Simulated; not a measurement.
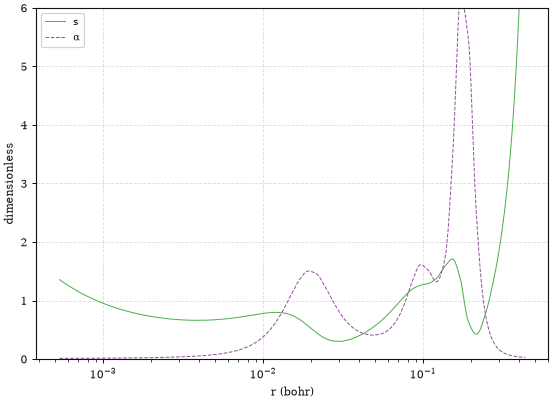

The plutonium ion Pu⁸²⁺ in the configuration [Ne] 3s1 4s1 (high spin). All numbers are computed, not measured: scalar-relativistic Kohn-Sham, BLYP, spin-polarised, spherical densities, point nucleus (the in-house radial solver).

The plot shows the reduced density gradient s and the kinetic indicator α = (τ − τW)/τunif, the ingredients of GGAs and meta-GGAs.

**What does the plot show?**

s starts near 1.36 at the inner end, has maxima between the shells at r = 0.012 bohr (0.80) and 0.15 bohr (1.71), and grows in the tail, to 9.0 at 0.43 bohr (off the top of the plot). α peaks at r = 0.019 bohr (1.5), 0.096 bohr (1.6) and 0.17 bohr (6.2), where shells overlap, and is small where one s orbital dominates.

Timing: the run behind this took 0.18 s on one thread (processor not recorded).
